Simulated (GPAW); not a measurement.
# Eigenchannels: H₂ in line between two Sb chains

The transmission of H₂ in line between two Sb chains is taken apart here into eigenchannels, independent ways through the junction (PBE in GPAW, DZP basis). They are numbered by size at each energy, so that one number can stand for different waves at different energies. The atoms stand where they were built, without relaxation. Spin–orbit coupling is left out. Both spins are treated alike.

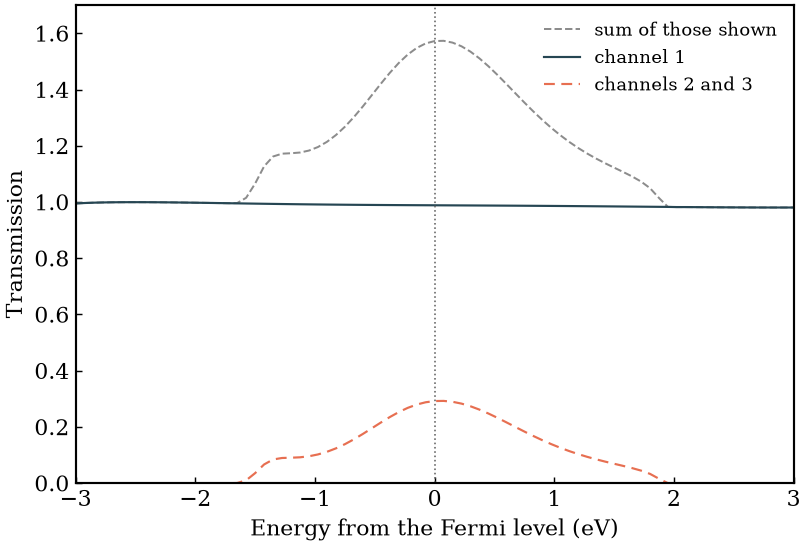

At the Fermi level channel 1, channel 2 and channel 3 pass 0.99, 0.29 and 0.29 of an electron wave for each spin; at low temperature one of them carries about 65 % of the current. In this window channel 2 passes more than a tenth only between −0.97 and 1.20 eV. The leads are straight, evenly spaced chains, which a free chain of such atoms needn't be.

Values given without a source come from calculations.

The run (GPAW, transmission, PBE, LCAO, Sb4H, 10 atoms, k-mesh 1×1×3, basis dzp, transverse mesh 1×1) took 42 s on 1 thread of Arm Neoverse N1, shared host.
